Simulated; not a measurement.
# NbTe2 monolayer (2H): a soft mode frozen in

Which phase does NbTe2 monolayer (2H) fall into along its unstable mode, and how much energy does it gain?

Program: an electronic-structure code. Level of theory: DFT PBEsol, scalar-relativistic, plane waves, PAW; PAW set soft_1. Results are calculated unless marked as measured.

## 1. Starting point

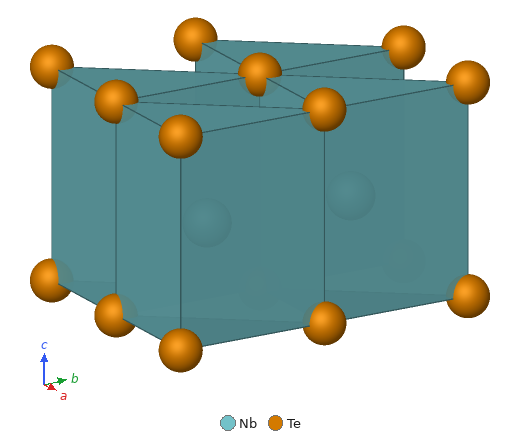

Start, viewed slightly off an axis; niobium teal, tellurium orange. 2×2×1 cells are drawn. Some periodic images of atoms are drawn too.

The cell holds 3 atoms: 1 Nb and 2 Te. Cell: a = 3.619 Å, b = 3.619 Å, c = 31.000 Å, α = 90.0°, β = 90.0°, γ = 120.0°. It derives from NbTe2. Vacuum lies along c.

## 2. The dispersion

The cell comes from relaxations at this level that are not shown. Stability and thermal properties need the whole zone. Linear response on a 4×4×1 q mesh gives force constants as far as a supercell of that size would.

Contents of input.yaml:

```yaml
crystal:
  lattice:
    - [3.61901281, 0.0, 0.0]
    - [-1.809506405, 3.1341570301, 0.0]
    - [0.0, 0.0, 31.0]
  atoms:
    - { symbol: Nb, position: [0.3333333333, 0.6666666667, 0.3225806452] }
    - { symbol: Te, position: [0.6666666667, 0.3333333333, 0.382017359] }
    - { symbol: Te, position: [0.6666666667, 0.3333333333, 0.2631439313] }
  periodic: [true, true, false]
kpoints:
  mp_grid: { grid: [20, 20, 1] }
hamiltonian:
  xc: pbesol
  pseudopotentials: { kind: paw, paw: { folder: soft_1 }, xc_functional: pbe }
scf:
  occupations: { method: methfessel_paxton, width: 0.2 }
output:
  eigenvalues: true
phonons:
  method: dfpt
  qmesh: [4, 4, 1]
  temperatures: { t_max: 1000, t_step: 50 }
  qpath:
    path:
      - [0.0, 0.0, 0.0]
      - [0.5, 0.0, 0.0]
      - [0.33333333, 0.33333333, 0.0]
      - [0.0, 0.0, 0.0]
    npoints: 10
```

On the command line:

```sh
dft run input.yaml --threads 8 --pin off --max-ram 16384MiB --backend cpu --events-out ev --progress --plain --runs-dir out
```

Numbers of over 12 decimals in the logs are rounded to 6 here.

The program printed:

```text
Warning: crystal.symmetry: narrowed to the stabiliser of the run's FFT grids — unitary ops 12 → 6. A phonons.method: dfpt run fills in the rows of the dynamical matrix that it does not solve by its symmetry operations, which is exact only for operations that map its FFT grids onto themselves: filled in by any other, the frequencies could depend on the order in which like atoms are typed, or, by more than the grids' own error, on where the crystal sits among the grids' points. Excluded: 6 operations. The run can therefore solve more perturbations, solve them on more k-points, or both, and cost more. [rest of the remark cut]
Engine: dft, aarch64-unknown-linux-gnu
Pseudopotentials: kind: paw
Pseudopotential: Nb, paw, valence charge 13, recommended cutoff 420 eV (normal), soft_1/Nb.paw
Pseudopotential: Te, paw, valence charge 16, recommended cutoff 420 eV (normal), soft_1/Te.paw
Functional definition: PBEsol
  exchange = pbesol_x
  correlation = pbesol_c
Crystal: 3 atoms, lattice volume = 351.619 Å³
Basis set: ecut = 420 eV, 6763 PW (Γ), exchange–correlation on 50×50×432 points (8 copies of the dense FFT grid, shifted against one another)
Bands: 27, of which v1, the nominal top of the filled ones, is band 23 counted from 1 (22 counted from 0)
Symmetry: 12 space group operations
k-points: 44 of 400 (irreducible under 6 space group operations, time reversal used)
Non-local potential: Nb, projectors of the file, l = 0: 3, l = 1: 2, l = 2: 2, l = 3: 1
Non-local potential: Te, projectors of the file, l = 0: 2, l = 1: 2, l = 2: 2, l = 3: 1
PAW form: soft (Blöchl's): semilocal exchange-correlation on the pseudo side does not see the compensation charge
PAW frozen core: Nb, regenerated for the run's functional, and the local potential with it (the file was generated under x = pbe(κ = 0.804, μ = 0.219515), c = pbe(β = 0.066725))
PAW frozen core: Te, regenerated for the run's functional, and the local potential with it (the file was generated under x = pbe(κ = 0.804, μ = 0.219515), c = pbe(β = 0.066725))
PAW one-centre angular grid: Nb, 590 points (default); XC on 64 Gauss nodes
PAW one-centre angular grid: Te, 590 points (default); XC on 64 Gauss nodes
Initial density: superposition of atomic densities (neutral atoms: chi_scale 0, normalization atom)
Initial wavefunctions: pseudopotential atomic-orbital guess
Functional: x = pbesol(κ = 0.804, μ = 0.123457), c = pbesol(β = 0.046)
SCF iter   1: F=—  HF=-18300.758742 eV  |F-HF|=—  |Δ(HF+E_count)|=         —  Δρ=2.36e-2  dr2=3.13e0  ethr=3.10e-3  ⟨swp⟩=14.8  Hψ=8874  notcnv=0
preconditioner: auto → LDOS  [metal: Δε(μ)=0.030 eV  Ē_g=7.369 eV  σ=0.200 eV  W_gap=0.13  n_scr=18 (ndim 8)  ℏωp=8.2 eV  f_vac=0.741  D(μ)=3.29/eV (n_scr^D=12)  β→1.0]
SCF iter   2: F=—  HF=-18300.031488 eV  |F-HF|=—  |Δ(HF+E_count)|=   7.27e-1  S|Δr|=    0.00e0  Δρ=1.23e-2  dr2=7.19e-1  ethr=3.10e-3  ⟨swp⟩=4.0  Hψ=3287  notcnv=0
SCF iter   3: F=—  HF=-18299.939646 eV  |F-HF|=—  |Δ(HF+E_count)|=   9.18e-2  S|Δr|=    0.00e0  Δρ=6.42e-3  dr2=1.89e-1  ethr=1.60e-3  ⟨swp⟩=3.1  Hψ=2948  notcnv=0
SCF iter   4: F=—  HF=-18299.899174 eV  |F-HF|=—  |Δ(HF+E_count)|=   4.05e-2  S|Δr|=    0.00e0  Δρ=2.30e-3  dr2=3.06e-2  ethr=4.20e-4  ⟨swp⟩=3.2  Hψ=2651  notcnv=0
SCF iter   5: F=—  HF=-18299.892468 eV  |F-HF|=—  |Δ(HF+E_count)|=   6.71e-3  S|Δr|=    0.00e0  Δρ=3.89e-4  dr2=7.12e-4  ethr=6.81e-5  ⟨swp⟩=3.7  Hψ=2634  notcnv=0
SCF iter   6: F=—  HF=-18299.892344 eV  |F-HF|=—  |Δ(HF+E_count)|=   1.24e-4  S|Δr|=    0.00e0  Δρ=8.48e-5  dr2=3.46e-5  ethr=1.58e-6  ⟨swp⟩=3.8  Hψ=2661  notcnv=0
SCF iter   7: F=—  HF=-18299.892346 eV  |F-HF|=—  |Δ(HF+E_count)|=   2.40e-6  S|Δr|=    0.00e0  Δρ=2.00e-5  dr2=3.67e-6  ethr=7.68e-8  ⟨swp⟩=3.7  Hψ=2719  notcnv=0
SCF iter   8: F=—  HF=-18299.892427 eV  |F-HF|=—  |Δ(HF+E_count)|=   8.12e-5  S|Δr|=    0.00e0  Δρ=5.33e-6  dr2=9.78e-8  ethr=8.16e-9  ⟨swp⟩=3.5  Hψ=2639  notcnv=0
SCF iter   9: F=—  HF=-18299.892428 eV  |F-HF|=—  |Δ(HF+E_count)|=   1.97e-7  S|Δr|=    0.00e0  Δρ=1.04e-6  dr2=3.36e-9  ethr=2.17e-10  ⟨swp⟩=4.1  Hψ=2763  notcnv=0
SCF iter  10: F=—  HF=-18299.892428 eV  |F-HF|=—  |Δ(HF+E_count)|=   1.05e-8  S|Δr|=    0.00e0  Δρ=2.94e-7  dr2=3.00e-10  ethr=7.48e-12  ⟨swp⟩=2.8  Hψ=2330  notcnv=0
SCF iter  11: F=—  HF=-18299.892428 eV  |F-HF|=—  |Δ(HF+E_count)|=   1.16e-9  S|Δr|=    0.00e0  Δρ=1.06e-7  dr2=4.77e-11  ethr=1.00e-12  ⟨swp⟩=3.0  Hψ=2550  notcnv=0
SCF iter  12: F=-18299.892428 eV  HF=-18299.892428 eV  |F-HF|=1.46e-10  |Δ(HF+E_count)|=  3.78e-10  S|Δr|=    0.00e0  Δρ=2.24e-8  dr2=2.95e-12  ethr=1.00e-12  ⟨swp⟩=16.4  Hψ=9865  notcnv=0
SCF 1 converged in 12 iterations: F = -18299.892428 eV  dr2 = 2.95e-12
  greatest PAW one-centre occupation: 0.998 electrons in one spin orbital (limit 2), on the Te atom at site 1 (counted from 0), in its partial waves of l = 2
phonons: the bands overlap, so this run is a metal and interpolates without the dipole-dipole term. If the crystal is really an insulator or semiconductor, its LO-TO splitting is missing
NSCF: frozen V_eff on 44 k-points
NSCF: frozen V_eff on 111 k-points
DFPT response loops at q = (0, 0, 0) (fractional): preconditioner auto → none (partly filled bands, converged f_vac=0.747); β = 0.50; Broyden in place of MSR1
NSCF: frozen V_eff on 420 k-points
DFPT response loops at q = (0, 0.25, 0) (fractional): mixed as the last ones told, above
NSCF: frozen V_eff on 222 k-points
DFPT response loops at q = (0, -0.5, 0) (fractional): mixed as the last ones told, above
NSCF: frozen V_eff on 800 k-points
DFPT response loops at q = (0.25, 0.25, 0) (fractional): mixed as the last ones told, above
SCF converged after 12 iterations
Stability not checked: this state was not tested for a lower state beside it, because cold or Methfessel-Paxton smearing, or corrected tetrahedra, fill the levels in a way that the test cannot read (fill_not_monotonic; see scf.lower_state_search)
Free energy (F): -18299.892428 eV
Harris-Foulkes:  -18299.892428 eV  (|F-HF|=1.46e-10)
Internal energy: -18299.879922 eV  (E = F + TS)
E sigma→0 (E₀):  -18299.889301 eV
Entropy (-TS):   -0.012506 eV (-4.169 meV/atom)
Fermi energy:    -5.056781 eV
--- Per-component energies (eV) ---
  E_band       = -1316.679400
  E_kinetic    = 718.443928
  E_local      = -98575.147600  (includes V_loc(G=0)·N_el)
  E_nonlocal   = 234.704585
  E_hartree    = 48811.694363
  E_xc         = -407.448300
  E_vxc        = -403.624540  (∫ρ·V_xc dr)
  E_paw        = -12215.514573  (= ΣΔE_a)
  E_vpaw       = -914.444495  (= ΣTr[D̂ρ^β])
  E_aug_tail   = 0.000206  (compensation charges beyond the density's cutoff)
  E_ewald      = 43132.449137
  E_core_change = 0.938332  (= ΣΔE_core)
  E_smearing   = -0.012506  (= −TS)
  E_closure    = -0.000000  (closes the sum)
  Σ components = -18299.892428   (vs F -18299.892428, Δ=0.00e0)
--- Band table (eV; the first three rows and the last of 44) ---
  k-point 0: bands = [... 19 lower, -6.2971, -5.3967, -5.3967, -4.9085, -1.8931, -1.8931, -1.6295, -1.6295]
  k-point 1: bands = [... 19 lower, -6.2702, -5.4525, -5.4066, -4.9115, -2.0171, -1.8453, -1.8336, -1.6934]
  k-point 2: bands = [... 19 lower, -6.1919, -5.6047, -5.4647, -4.9300, -2.2699, -2.2512, -1.8646, -1.7185]
  k-point 43: bands = [... 19 lower, -7.7339, -7.6590, -6.4770, -4.5694, -3.2321, -2.5269, -1.9160, -0.5329]
--- Phonons (Γ-DFPT): 6 representative perturbations + reference (Σ response iterations 29) ---
  ASR residual: 1.218e-4 → 0.000e0 eV/Å²; symmetrization residual: 9.839e-6 eV/Å²
  The last average, over the group as it would stand without the narrowing to the FFT grids, took up to 1.299e-5 eV/Å² of the zone centre's force constants
  ASR residual per site (eV/Å²): 1.22e-4 3.63e-5 3.93e-5
  Γ frequencies (cm⁻¹): 0.00 0.00 0.00 92.67 92.67 155.31 204.11 204.11 254.56
--- Phonons (arbitrary-q DFPT): 4 irreducible q on the 4×4×1 mesh ---
  q = [0.0000, 0.0000, 0.0000] (star 1, of the zone-centre solve; hermiticity 1.21e-6, symmetrization 7.34e-12, taken by the last average 8.00e-7): -0.00 -0.00 0.00 92.67 92.67 155.31 204.11 204.11 254.56
  q = [0.0000, 0.2500, 0.0000] (star 6, 9 solved perturbations on 210 of 400 k-point pairs; hermiticity 9.08e-6, symmetrization 1.77e-9, taken by the last average 1.40e-6): -83.65 31.20 39.66 106.77 121.96 129.80 149.72 178.86 231.92
  q = [0.0000, -0.5000, 0.0000] (star 3, 9 solved perturbations on 111 of 400 k-point pairs; hermiticity 4.41e-6, symmetrization 2.08e-9, taken by the last average 1.31e-6): -18.75 69.62 78.71 112.54 132.54 137.57 147.89 188.43 208.13
  q = [0.2500, 0.2500, 0.0000] (star 6, 6 solved perturbations in 1830 linear systems a pass and spin channel, the states on 400 of 400 k-point pairs; hermiticity 8.31e-6, symmetrization 1.92e-9, taken by the last average 1.40e-6): -40.05 67.86 72.43 127.08 127.49 135.93 141.39 194.23 211.45
  sum rule: each row above includes the acoustic sum rule's correction from the zone centre's row sums; it moved no ω² by more than (0.60 cm⁻¹)²
  mesh force constants: q→R imaginary residual 2.83e-18; ASR residual 1.218e-4 → 0.000e0 eV/Å²; symmetrization residual 7.994e-15 eV/Å²
  interpolated dispersion: 31 rows × 9 modes
  density of states and harmonic sums: on the 20×20×1 q-mesh, interpolated from the force constants of a 4×4×1 supercell (no non-analytic term)
  largest difference from the sums on the solved wave vectors: F 1.02e-1 eV, S 1.26e-4 and C_V 2.49e-5 eV/K
  zero-point energy: 0.064591 eV/cell   skipped modes (ω ≤ 0): 39, of them read as no rigid motion or as one in doubt: 36 (8.325e-1 modes/cell left out, lowest -86.94 cm⁻¹)   left out of the sums: 9.33e-2 of the cell's modes: C_V's classical limit lies that fraction below 3 k_B per atom; for a crystal, a wire or a layer, F and S can be off by more, and a phonons.interpolated_qmesh denser along its periods is the remedy for the sampling
```

Run time: 12 min. Hardware: 8 threads of Arm Neoverse V2, shared host; peak memory 7.3 GiB; 1.5 h of CPU time.

Numbers from this step:

```yaml
gap_on_the_k_mesh: 0 eV
sum_rule_residual_before_enforcement: 1.22e-4 eV/Å²
lowest_frequency_on_the_path: -86.94 cm⁻¹
point_group: -6m2
highest_frequency: 254.6 cm⁻¹
area_per_atom: 3.781 Å²
highest_optical_zone_centre_mode_no_lo_to_term: 254.6 cm⁻¹
lowest_optical_zone_centre_mode: 92.67 cm⁻¹
lowest_mode_on_the_q_mesh_acoustic_ones_at_the_zone_centre_apart: -83.65 cm⁻¹
```

Frequencies (cm⁻¹) solved at each irreducible wavevector; negative means imaginary. Frequencies by wavevector, by row:

```csv
q in reciprocal lattice units,star,mode 1,mode 2,mode 3,mode 4,mode 5,mode 6,mode 7,mode 8,mode 9
0 0 0,1,0,0,0,92.7,92.7,155.3,204.1,204.1,254.6
0 0.25 0,6,-83.7,31.2,39.7,106.8,122,129.8,149.7,178.9,231.9
0 -0.5 0,3,-18.8,69.6,78.7,112.5,132.5,137.6,147.9,188.4,208.1
0.25 0.25 0,6,-40,67.9,72.4,127.1,127.5,135.9,141.4,194.2,211.4
```

Interpolated from a 4×4×1 q mesh. Phonon branches along the path, in cm⁻¹:

```csv
point,branch 1,branch 2,branch 3,branch 4,branch 5,branch 6,branch 7,branch 8,branch 9
Γ,0,0,0,93,93,155,204,204,255
M,-19,70,79,112,132,138,148,188,208
K,45,83,90,129,135,137,141,177,229
Γ,0,0,0,93,93,155,204,204,255
```

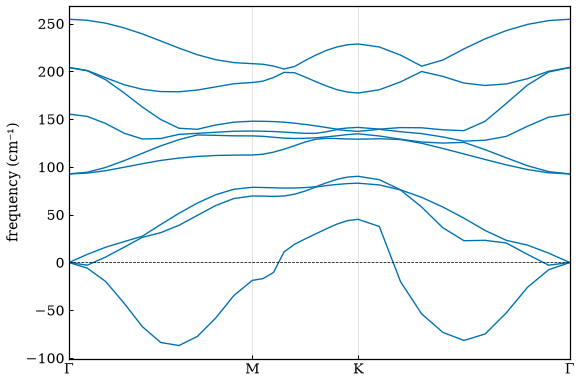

Phonon branches along the path.

Symmetry leaves 4 wavevectors to solve. The lowest mode among them, the acoustic zeros apart, lies at q = (0, 0.25, 0) and is imaginary, 83.7i cm⁻¹, so the energy falls along it. Between them the interpolated path dips to 87i cm⁻¹.

## 3. The mode frozen in, largest atomic shift 0 Å

The mode followed lies at q = (0, -0.5, 0) with frequency 18.7i cm⁻¹, one of the unstable modes though not the softest. At small amplitude the distorted cell has space group no. 25 by a symmetry search on the positions. The undistorted cell that holds it gives the zero of energy on the same k mesh.

System of this step: NbTe2 monolayer (2H). The cell holds 6 atoms: 2 Nb and 4 Te. Its edges and angles: a = 3.619 Å, b = 6.268 Å, c = 31.000 Å, α = 90.0°, β = 90.0°, γ = 90.0°. It derives from NbTe2. Vacuum lies along c.

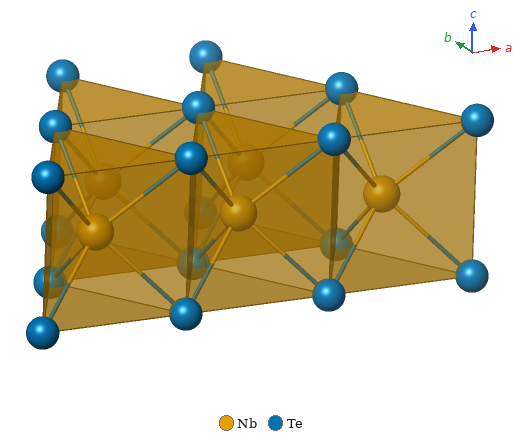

The cell of this step (niobium orange, tellurium blue). 2×1×1 cells are drawn. Some periodic images of atoms are drawn too.

input.yaml, the sections that differ from step 2:

```yaml
crystal:
  lattice:
    - [3.61901281, 0.0, 0.0]
    - [0.0, 6.2683140602, 0.0]
    - [0.0, 0.0, 31.0]
  atoms:
    - { symbol: Nb, position: [0.0, 0.3333333333, 0.3225806452] }
    - { symbol: Nb, position: [0.5, 0.8333333333, 0.3225806452] }
    - { symbol: Te, position: [0.5, 0.1666666667, 0.382017359] }
    - { symbol: Te, position: [1.0, 0.6666666667, 0.382017359] }
    - { symbol: Te, position: [0.5, 0.1666666667, 0.2631439313] }
    - { symbol: Te, position: [1.0, 0.6666666667, 0.2631439313] }
  periodic: [true, true, false]
kpoints:
  mp_grid: { grid: [10, 6, 1] }
output:
  forces: true
  stress: true
  eigenvalues: true
# hamiltonian, scf: as in step 2
# phonons: removed
```

The program printed:

```text
[...]
Crystal: 6 atoms, lattice volume = 703.238 Å³
Basis set: ecut = 420 eV, 13635 PW (Γ), exchange–correlation on 50×90×432 points (8 copies of the dense FFT grid, shifted against one another)
Bands: 54, of which v1, the nominal top of the filled ones, is band 45 counted from 1 (44 counted from 0)
Symmetry: 8 space group operations
[...]
k-points: 24 of 60 (time reversal used)
[...]
k-point 1: bands = [... 41 lower, -5.5455, -5.5137, -5.4368, -5.3034, -4.9211, -2.8652, -2.7032, -2.1848, ... 5 higher]
  k-point 2: bands = [... 41 lower, -5.8974, -5.6840, -5.5384, -5.4728, -5.0257, -2.9516, -2.7964, -2.7742, ... 5 higher]
  k-point 23: bands = [... 41 lower, -6.4060, -5.4279, -5.4279, -5.2508, -5.2508, -2.8625, -2.8625, -2.5400, ... 5 higher]
  ° read free of the cell's end (the report's vacuum.weakly_bound_levels)
[key lines of the parts left out:]
SCF converged after 9 iterations
Free energy (F): -36599.785084 eV
Fermi energy:    -5.056583 eV
P = ½ c Tr σ = 0.0057 N/m
```

The job ended after 11 s (8 threads; peak memory 2 GiB).

This step gave:

```
energy from the undistorted cell : 0 meV/atom
```

## 4. The mode frozen in, largest atomic shift 0.04 Å

The atoms are moved along the unstable eigenvector, the largest shift by 0.04 Å, with the cell fixed.

input.yaml, the sections that differ from step 3:

```yaml
crystal:
  lattice:
    - [3.61901281, 0.0, 0.0]
    - [0.0, 6.2683140602, 0.0]
    - [0.0, 0.0, 31.0]
  atoms:
    - { symbol: Nb, position: [0.0, 0.3397146345, 0.3225806452] }
    - { symbol: Nb, position: [0.5, 0.8269520321, 0.3225806452] }
    - { symbol: Te, position: [0.5, 0.166058628, 0.381266485] }
    - { symbol: Te, position: [1.0, 0.6672747054, 0.382768233] }
    - { symbol: Te, position: [0.5, 0.166058628, 0.2638948054] }
    - { symbol: Te, position: [1.0, 0.6672747054, 0.2623930573] }
  periodic: [true, true, false]
# kpoints, hamiltonian, scf, output: as in step 3
```

The program printed:

```text
[...]
Crystal: 6 atoms, lattice volume = 703.238 Å³
Basis set: ecut = 420 eV, 13635 PW (Γ), exchange–correlation on 50×90×432 points (8 copies of the dense FFT grid, shifted against one another)
Bands: 54, of which v1, the nominal top of the filled ones, is band 45 counted from 1 (44 counted from 0)
Symmetry: 4 space group operations
[...]
k-points: 24 of 60 (time reversal used)
[...]
k-point 1: bands = [... 41 lower, -5.5372, -5.5052, -5.4226, -5.2977, -4.9202, -2.8597, -2.7185, -2.1821, ... 5 higher]
  k-point 2: bands = [... 41 lower, -5.8870, -5.6719, -5.5297, -5.4638, -5.0241, -3.0059, -2.8096, -2.7155, ... 5 higher]
  k-point 23: bands = [... 41 lower, -6.2843, -5.4684, -5.4031, -5.2836, -5.2028, -2.8959, -2.8130, -2.5317, ... 5 higher]
  ° read free of the cell's end (the report's vacuum.weakly_bound_levels)
[key lines of the parts left out:]
SCF converged after 11 iterations
Free energy (F): -36599.785116 eV
Fermi energy:    -5.061061 eV
P = ½ c Tr σ = 0.0158 N/m
```

Elapsed: 12 s, on 8 threads; peak memory 2 GiB.

This step gave:

| Item | Value |
| --- | --- |
| energy from the undistorted cell | -0.054 meV/atom |

The energy, extrapolated to zero smearing, is -0.05 meV/atom against the undistorted cell.

## 5. Energy along the mode, all amplitudes (two of the runs are shown above)

An imaginary frequency means negative curvature, so the energy should fall and then rise again as anharmonic terms take over.

This step gave:

```
depth at the lowest point sampled  : 0.054 meV/atom
largest atomic shift at that point : 0.04 Å
```

Energy from the parent against largest atomic shift:

```csv
largest atomic shift (Å),energy from the parent (meV/atom)
0.0000,0
0.0400,-0.054
0.0800,0.267
0.1400,5.50
```

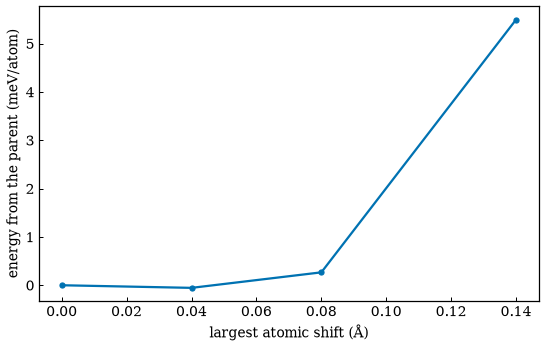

Energy from the parent against largest atomic shift.

Displacement at unit largest shift by atom:

```csv
atom,x (Å),y (Å),z (Å),size
Nb1,0.00,1.00,0.00,1.00
Nb2,0.00,-1.00,0.00,1.00
Te3,0.00,-0.10,-0.58,0.59
Te4,0.00,0.10,0.58,0.59
Te5,0.00,-0.10,0.58,0.59
Te6,0.00,0.10,-0.58,0.59
```

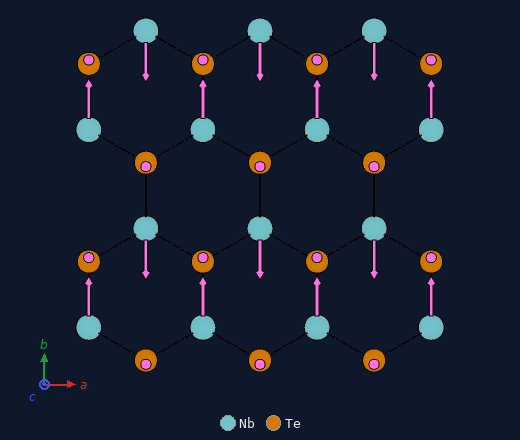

Displacement at unit largest shift as arrows, the longest 1 Å. 3×2×1 cells are drawn. Some periodic images of atoms are drawn too.

The lowest of the steps tried is at 0.04 Å, 0.054 meV/atom below the parent; the bottom of the well need not coincide with a step.

[end of part 1 of 2]

[Logs are printed without paths, hosts, clocks, repeated set-up lines and the standing remarks that a program may print on its own settings, such as how far it seeks lower states.]

[Hosts, paths, dates, database ids (printed as entryN), source tags and the programs' standing remarks are cut or masked in the printed files.]
